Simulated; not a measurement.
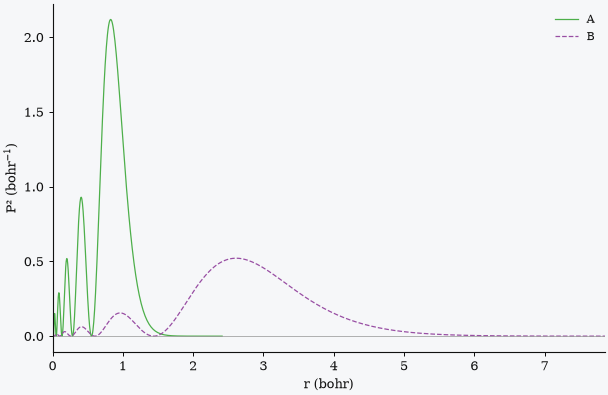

Two nuclei with the same 63 electrons, [Xe] 4f7 6s2 (4f5/2: 6, 4f7/2: 1), were computed: Dy³⁺; No³⁹⁺. All numbers are computed, not measured: Dirac Kohn-Sham, PBE, spin-unpolarised, spherical densities, finite nucleus (the in-house radial solver).

The plot shows P² of the 6s orbital in both runs (large components where relativistic).

Q: Which curve belongs to which run?

Answer: A is No³⁹⁺ (⟨r⟩ = 0.796 bohr, eigenvalue −1029 eV); B is Dy³⁺ (⟨r⟩ = 2.81 bohr, eigenvalue −27.8 eV). The larger nuclear charge pulls the orbital in.

Run times: of two timed runs behind this, the shorter needed 0.12 s of wall time and the longer 0.14 s, on one thread of Arm Neoverse V2. The hosts were shared with other jobs.
